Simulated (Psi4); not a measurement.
# Property calculation of BPH4 (charge −1)

- system: BPH4, charge −1, multiplicity 2, SMILES [BH2-]P
- method: CASSCF/cc-pVDZ, ROHF (Psi4 1.11)

The geometry comes from this level: GFN2-xTB.

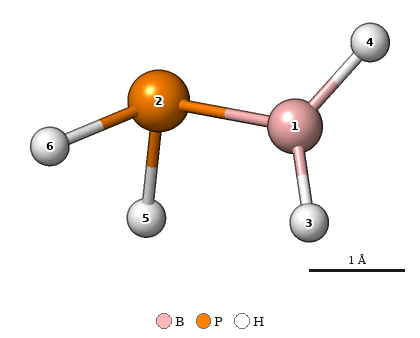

Figure 1. The input geometry (ball-and-stick view, seen at a tilt; atoms are numbered from 1 in the order of the input). Bond lengths as drawn: B–H 1.19 to 1.20 Å, B–P 1.84 Å and H–P 1.44 Å.

Key numbers:

```csv
quantity,value
outcome,converged
total energy,−367.704618 hartree
SCF energy,−367.687579 hartree
CASSCF energy,−367.704618 hartree
correlation energy,−0.017039 hartree
basis functions,52
hardware,"1 thread of AMD EPYC (Zen 5), 16 GiB of memory available, shared host"
wall time,1.8 s
peak memory,0.22 GiB
```

The record of the run, not the program, notes: active space taken by orbital order; may be a local solution.

Input file (job.in):
```
memory 1.6 GB

molecule system {
  -1 2
  B      0.058330    -0.904490    -0.063420
  P      0.594500     0.859390    -0.069700
  H     -1.074820    -1.226640     0.137320
  H      0.887520    -1.733390    -0.266300
  H     -0.421990     1.553630    -0.816460
  H     -0.043540     1.451500     1.078550
  symmetry c1
}

set {
  basis cc-pVDZ
  reference rohf
  puream true
  scf_type df
  restricted_docc [11]
  active [4]
  mcscf_type df
  mcscf_maxiter 80
  mcscf_r_convergence 0.0001
  mcscf_e_convergence 1e-06
  nat_orbs true
  maxiter 150
}

e, wfn = energy('casscf', return_wfn=True)
oeprop(wfn, 'DIPOLE', 'QUADRUPOLE', 'MULLIKEN_CHARGES', 'LOWDIN_CHARGES', title='CASSCF')
```

Launch command:
```bash
psi4 -i job.in -o job.out -n 1
```

What the program printed:
```
Psi4 1.11 release

   => Loading Basis Set <=

    Name: CC-PVDZ
    Role: ORBITAL
    Keyword: BASIS

         ---------------------------------------------------------
                                   SCF
                             ROHF Reference
                        1 Threads,   1525 MiB Core
         ---------------------------------------------------------

  ==> Geometry <==

    Molecular point group: c1
    Full point group: C1

    Geometry (in Angstrom), charge = -1, multiplicity = 2:

       Center              X                  Y                   Z               Mass
    ------------   -----------------  -----------------  -----------------  -----------------
         B           -0.341504592510    -1.267554593516    -0.004244357350    11.009305360000
         P            0.194665407490     0.496325406484    -0.010524357350    30.973761998420
         H           -1.474654592510    -1.589704593516     0.196495642650     1.007825032230
         H            0.487685407490    -2.096454593516    -0.207124357350     1.007825032230
         H           -0.821824592510     1.190565406484    -0.757284357350     1.007825032230
         H           -0.443374592510     1.088435406484     1.137725642650     1.007825032230

  Running in c1 symmetry.

  Rotational constants: A =      2.87518  B =      0.43585  C =      0.41351 [cm^-1]
  Rotational constants: A =  86195.63329  B =  13066.47878  C =  12396.85262 [MHz]
  Nuclear repulsion =   46.180807373407774

  Charge       = -1
  Multiplicity = 2
  Electrons    = 25
  Nalpha       = 13
  Nbeta        = 12

  ==> Algorithm <==

  SCF Algorithm Type is DF.
  DIIS enabled.
  MOM disabled.
  Fractional occupation disabled.
  Guess Type is SAD.
  Energy threshold   = 1.00e-08
  Density threshold  = 1.00e-08
  Integral threshold = 1.00e-12

  ==> Primary Basis <==

  Basis Set: CC-PVDZ
    Blend: CC-PVDZ
    Number of shells: 26
    Number of basis functions: 52
    Number of Cartesian functions: 54
    Spherical Harmonics?: true
    Max angular momentum: 2

   => Loading Basis Set <=

    Name: (CC-PVDZ AUX)
    Role: JKFIT
    Keyword: DF_BASIS_SCF

  ==> Integral Setup <==

  DFHelper Memory: AOs need 0.007 GiB; user supplied 1.118 GiB.
  SCF_SUBTYPE=INCORE selected. In-core MEM_DF algorithm will be used.
  Using in-core AOs.

  ==> MemDFJK: Density-Fitted J/K Matrices <==

    J tasked:                   Yes
    K tasked:                   Yes
    wK tasked:                   No
    Memory [MiB]:              1144
    Algorithm:                 Core
    Schwarz Cutoff:           1E-12
    Mask sparsity (%):       0.0000
    Fitting Condition:        1E-10

   => Auxiliary Basis Set <=

  Basis Set: (CC-PVDZ AUX)
    Blend: CC-PVDZ-JKFIT
    Number of shells: 96
    Number of basis functions: 274
    Number of Cartesian functions: 311
    Spherical Harmonics?: true
    Max angular momentum: 3

  Minimum eigenvalue in the overlap matrix is 8.3632050762E-03.
  Reciprocal condition number of the overlap matrix is 1.9287040011E-03.
    Using symmetric orthogonalization.

  ==> Pre-Iterations <==

  SCF Guess: Superposition of Atomic Densities via on-the-fly atomic UHF (no occupation information).

   -------------------------
    Irrep   Nso     Nmo
   -------------------------
     A         52      52
   -------------------------
    Total      52      52
   -------------------------

  ==> Iterations <==

                           Total Energy        Delta E     RMS |[F,P]|

   @DF-ROHF iter SAD:  -367.07696350633466   -3.67077e+02   0.00000e+00
   @DF-ROHF iter   1:  -367.59491836861042   -5.17955e-01   4.55994e-03 DIIS
   @DF-ROHF iter   2:  -367.67023070278174   -7.53123e-02   2.05841e-03 DIIS
   @DF-ROHF iter   3:  -367.68641139711661   -1.61807e-02   3.60957e-04 DIIS
   @DF-ROHF iter   4:  -367.68751490284990   -1.10351e-03   8.14188e-05 DIIS
   @DF-ROHF iter   5:  -367.68757589969056   -6.09968e-05   2.04624e-05 DIIS
   @DF-ROHF iter   6:  -367.68757911446022   -3.21477e-06   4.38327e-06 DIIS
   @DF-ROHF iter   7:  -367.68757925111339   -1.36653e-07   9.32659e-07 DIIS
   @DF-ROHF iter   8:  -367.68757925910836   -7.99497e-09   1.81348e-07 DIIS
   @DF-ROHF iter   9:  -367.68757925941907   -3.10706e-10   3.74959e-08 DIIS
   @DF-ROHF iter  10:  -367.68757925943356   -1.44951e-11   8.41252e-09 DIIS
  Energy and wave function converged.

  ==> Post-Iterations <==

    Orbital Energies [Eh]
    ---------------------

    Doubly Occupied:

       1A    -79.712194     2A     -7.327752     3A     -7.254088
       4A     -5.148601     5A     -5.148346     6A     -5.146742
       7A     -0.628948     8A     -0.422786     9A     -0.280233
      10A     -0.271457    11A     -0.223858    12A     -0.129217

    Singly Occupied:

      13A      0.157616

    Virtual:

      14A      0.367743    15A      0.385319    16A      0.446532
      17A      0.472129    18A      0.505124    19A      0.599609
      20A      0.638567    21A      0.677756    22A      0.735474
      23A      0.740296    24A      0.816954    25A      0.865381
      26A      0.868691    27A      0.907072    28A      0.947208
      29A      0.967823    30A      1.025753    31A      1.066644
      32A      1.095640    33A      1.166747    34A      1.243539
      35A      1.374975    36A      1.384320    37A      1.403925
      38A      1.587641    39A      1.672665    40A      1.697304
      41A      1.870278    42A      1.916292    43A      2.005420
      44A      2.017244    45A      2.102178    46A      2.208502
      47A      2.288940    48A      2.495857    49A      2.507357
      50A      2.558856    51A      2.824433    52A      2.882958

    Final Occupation by Irrep:
              A
    DOCC [    12 ]
    SOCC [     1 ]
    NA   [    13 ]
    NB   [    12 ]

  @DF-ROHF Final Energy:  -367.68757925943356

   => Energetics <=

    Nuclear Repulsion Energy =             46.1808073734077738
    One-Electron Energy =                -604.3255894241372062
    Two-Electron Energy =                 190.4572027912958561
    Total Energy =                       -367.6875792594335621

Computation Completed

Properties will be evaluated at   0.000000,   0.000000,   0.000000 [a0]

Properties computed using the SCF density matrix

 Multipole Moments:

 ------------------------------------------------------------------------------------
     Multipole            Electronic (a.u.)      Nuclear  (a.u.)        Total (a.u.)
 ------------------------------------------------------------------------------------

 L = 1.  Multiply by 2.5417464519 to convert [e a0] to [Debye]
 Dipole X            :          2.2081293           -1.9647676            0.2433617
 Dipole Y            :          1.6872689           -0.5670128            1.1202562
 Dipole Z            :         -0.3450318            0.3604188            0.0153870
 Magnitude           :                                                    1.1464884

 ------------------------------------------------------------------------------------

	total time  =          0 seconds =       0.00 minutes
  Constructing Basis Sets for MCSCF...

   => Loading Basis Set <=

    Name: (CC-PVDZ AUX)
    Role: JKFIT
    Keyword: DF_BASIS_SCF

         ---------------------------------------------------------
                Multi-Configurational Self-Consistent Field
                            (a 'D E T C I' module)

         ---------------------------------------------------------

Warning: iopen=0,opentype!=closed. Making iopen=1

   ==> Parameters <==

    EX LEVEL       =        3      H0 BLOCKSIZE  =     1000
    VAL EX LEVEL   =        0      H0 GUESS SIZE =     1000
    H0COUPLINGSIZE =        0      H0 COUPLING   =       NO
    MAXITER        =       12      NUM PRINT     =       20
    NUM ROOTS      =        1      ICORE         =        1
    PRINT LVL      =        1      FCI           =      YES
    R CONV         = 1.00e-07      MIXED         =      YES
    E CONV         = 1.00e-06      MIXED4        =      YES
    R4S            =       NO      REPL OTF      =       NO
    DIAG METHOD    =      SEM      FOLLOW ROOT   =        0
    PRECONDITIONER = DAVIDSON      UPDATE        = DAVIDSON
    S              =   0.5000      Ms0           =       NO
    GUESS VECTOR   =  H0BLOCK      OPENTYPE      = HIGHSPIN
    COLLAPSE SIZE  =        1      HD AVG        = EVANGELISTI
    MAX NUM VECS   =       13      REF SYM       =     AUTO
    IOPEN        =      YES

    EX ALLOW       =  1  1  1
    STATE AVERAGE  =  0(1.00)

   ==> CI Orbital and Space information <==

   ------------------------------------
               Space    Total     A
   ------------------------------------
                 Nso       52    52
                 Nmo       52    52
               Ndocc       12    12
               Nsocc        1     1
   ------------------------------------
               MCSCF Spaces
   ------------------------------------
         Frozen DOCC        0     0
     Restricted DOCC       11    11
              Active        4     4
     Restricted UOCC       37    37
         Frozen UOCC        0     0
   ------------------------------------

   ==> Setting up CI strings <==

    There are 6 alpha and 4 beta strings
    The CI space requires 24 (2.40E+01) determinants and 1 blocks

   ==> Setting up DF-MCSCF integrals <==

  DFHelper Memory: AOs need 0.007 GiB; user supplied 1.192 GiB.
  SCF_SUBTYPE=INCORE selected. In-core MEM_DF algorithm will be used.
  Using in-core AOs.

  ==> MemDFJK: Density-Fitted J/K Matrices <==

    J tasked:                   Yes
    K tasked:                   Yes
    wK tasked:                   No
    Memory [MiB]:              1220
    Algorithm:                 Core
    Schwarz Cutoff:           1E-12
    Mask sparsity (%):       0.0000
    Fitting Condition:        1E-10

   => Auxiliary Basis Set <=

  Basis Set: (CC-PVDZ AUX)
    Blend: CC-PVDZ-JKFIT
    Number of shells: 96
    Number of basis functions: 274
    Number of Cartesian functions: 311
    Spherical Harmonics?: true
    Max angular momentum: 3

  DFHelper Memory: AOs need 0.007 GiB; user supplied 1.192 GiB.
  SCF_SUBTYPE=INCORE selected. In-core MEM_DF algorithm will be used.
  Using in-core AOs.

   ==> Starting DF-MCSCF iterations <==

           Iter         Total Energy       Delta E   Orb RMS    CI RMS  NCI NORB
   @DF-MCSCF  1:   -367.688798738169   -1.2195e-03  3.20e-04  1.20e-13    1    1  Initial CI
   @DF-MCSCF  2:   -367.700631422820   -1.1833e-02  1.04e-03  3.34e-08    8    1  TS
   @DF-MCSCF  3:   -367.703744704467   -3.1133e-03  6.19e-04  5.69e-07    5    1  TS
   @DF-MCSCF  4:   -367.704269592573   -5.2489e-04  3.72e-04  9.43e-08    6    1  TS, DIIS
   @DF-MCSCF  5:   -367.704417185906   -1.4759e-04  2.29e-04  3.27e-07    5    1  TS, DIIS
   @DF-MCSCF  6:   -367.704506499392   -8.9313e-05  7.99e-05  7.47e-08    6    1  TS, DIIS
   @DF-MCSCF  7:   -367.704516239905   -9.7405e-06  4.97e-05  6.54e-09    6    1  TS, DIIS
   @DF-MCSCF  8:   -367.704530783515   -1.4544e-05  3.78e-05  1.42e-08    6    1  TS, DIIS
   @DF-MCSCF  9:   -367.704551018586   -2.0235e-05  3.94e-05  2.23e-08    6    1  TS, DIIS
   @DF-MCSCF 10:   -367.704555973948   -4.9554e-06  3.24e-05  7.35e-09    6    1  TS, DIIS
   @DF-MCSCF 11:   -367.704581642111   -2.5668e-05  2.74e-05  2.63e-09    7    1  TS, DIIS
   @DF-MCSCF 12:   -367.704599035453   -1.7393e-05  2.43e-05  2.57e-08    6    1  TS, DIIS
   @DF-MCSCF 13:   -367.704608845882   -9.8104e-06  1.65e-05  1.67e-08    6    1  TS, DIIS
   @DF-MCSCF 14:   -367.704617709269   -8.8634e-06  1.51e-05  6.51e-09    7    1  TS, DIIS
   @DF-MCSCF 15:   -367.704618178379   -4.6911e-07  6.17e-06  1.33e-08    6    1  TS, DIIS

          @DF-MCSCF has converged!

   @DF-MCSCF Final Energy: -367.704618178379405

   Computing CI Natural Orbitals

   ==> Starting CI iterations <==

    H0 Block Eigenvalue = -367.70461818

    Simultaneous Expansion Method (Block Davidson Method)
    Using 1 initial trial vectors

     Iter   Root       Total Energy       Delta E      C RMS

   @CI  0:     0   -367.704618178379   -1.3847E+00   4.5479E-13
    Warning: Norm of correction (root 0) is < 1.0E-13
   @CI  1:     0   -367.704618178379   0.0000E+00   6.4270E-14 c

   ==> Energetics <==

    SCF energy =         -367.687579259433562
    Total MCSCF energy = -367.704618178379405

   ==> MCSCF root 0 information <==

    MCSCF Root 0 energy =  -367.704618178379178

   Active Space Natural occupation numbers:

         A   1.967348         A   1.000253         A   0.018717
         A   0.013682

   The 20 most important determinants:

    *   1    0.991786  (    0,    0)  12AX 13AA
    *   2    0.095741  (    2,    2)  13AA 14AX
    *   3    0.082520  (    4,    3)  13AA 15AX
    *   4    0.017851  (    2,    1)  13AX 14AA
    *   5   -0.006447  (    1,    3)  12AA 14AA 15AB
    *   6   -0.003389  (    3,    2)  12AA 14AB 15AA
    *   7    0.003057  (    5,    0)  12AB 14AA 15AA
    *   8   -0.001743  (    1,    0)  12AX 14AA
    *   9   -0.000667  (    3,    1)  12AA 13AB 15AA
    *  10   -0.000344  (    0,    3)  12AA 13AA 15AB
    *  11   -0.000324  (    4,    0)  12AB 13AA 15AA
    *  12    0.000237  (    1,    1)  12AA 13AB 14AA
    *  13    0.000218  (    1,    2)  12AA 14AX
    *  14    0.000197  (    5,    3)  14AA 15AX
    *  15    0.000119  (    2,    0)  12AB 13AA 14AA
    *  16    0.000118  (    0,    2)  12AA 13AA 14AB
    *  17    0.000117  (    4,    1)  13AX 15AA
    *  18    0.000115  (    3,    3)  12AA 15AX
    *  19   -0.000036  (    0,    1)  12AA 13AX
    *  20   -0.000008  (    3,    0)  12AX 15AA

Properties will be evaluated at   0.000000,   0.000000,   0.000000 [a0]

Properties computed using the CASSCF density matrix

 Multipole Moments:

 ------------------------------------------------------------------------------------
     Multipole            Electronic (a.u.)      Nuclear  (a.u.)        Total (a.u.)
 ------------------------------------------------------------------------------------

 L = 1.  Multiply by 2.5417464519 to convert [e a0] to [Debye]
 Dipole X            :          2.2678751           -1.9647676            0.3031075
 Dipole Y            :          1.7004555           -0.5670128            1.1334427
 Dipole Z            :         -0.3561756            0.3604188            0.0042432
 Magnitude           :                                                    1.1732794

 ------------------------------------------------------------------------------------

Properties will be evaluated at   0.000000,   0.000000,   0.000000 [a0]

Properties computed using the CASSCF density matrix

 Multipole Moments:

 ------------------------------------------------------------------------------------
     Multipole            Electronic (a.u.)      Nuclear  (a.u.)        Total (a.u.)
 ------------------------------------------------------------------------------------

 L = 1.  Multiply by 2.5417464519 to convert [e a0] to [Debye]
 Dipole X            :          2.2678751           -1.9647676            0.3031075
 Dipole Y            :          1.7004555           -0.5670128            1.1334427
 Dipole Z            :         -0.3561756            0.3604188            0.0042432
 Magnitude           :                                                    1.1732794

 L = 2.  Multiply by 1.3450342976 to convert [e a0^2] to [Debye ang]
 Quadrupole XX       :        -37.8353811           15.8411227          -21.9942584
 Quadrupole XY       :        -14.3597237           12.4075709           -1.9521528
 Quadrupole XZ       :          1.2328526           -1.0582567            0.1745959
 Quadrupole YY       :       -103.0593867           75.8957589          -27.1636279
 Quadrupole YZ       :         -1.4471708            1.4539529            0.0067821
 Quadrupole ZZ       :        -27.5841266            6.9677252          -20.6164014
 Traceless XX        :         18.3242504          -17.0604129            1.2638375
 Traceless YY        :        -46.8997553           42.9942233           -3.9055320
 Traceless ZZ        :         28.5755049          -25.9338104            2.6416945

 ------------------------------------------------------------------------------------
  Mulliken Charges: (a.u.)
   Center  Symbol    Alpha    Beta     Spin     Total
       1     B     3.10073  2.21891  0.88182 -0.31965
       2     P     7.54498  7.47459  0.07039 -0.01958
       3     H     0.59157  0.58806  0.00351 -0.17964
       4     H     0.58735  0.58382  0.00353 -0.17118
       5     H     0.58729  0.56726  0.02002 -0.15455
       6     H     0.58807  0.56734  0.02073 -0.15542

   Total alpha = 13.00000, Total beta = 12.00000, Total charge = -1.00000

  Lowdin Charges: (a.u.)
   Center  Symbol    Alpha    Beta     Spin     Total
       1     B     3.25782  2.43237  0.82546 -0.69019
       2     P     7.47810  7.39144  0.08666  0.13046
       3     H     0.55540  0.54179  0.01361 -0.09719
       4     H     0.55199  0.53728  0.01471 -0.08927
       5     H     0.57797  0.54857  0.02940 -0.12654
       6     H     0.57872  0.54855  0.03017 -0.12727

  Total alpha = 13.00000, Total beta = 12.00000, Total charge = -1.00000

    Psi4 run time: 0:00:01.13
```
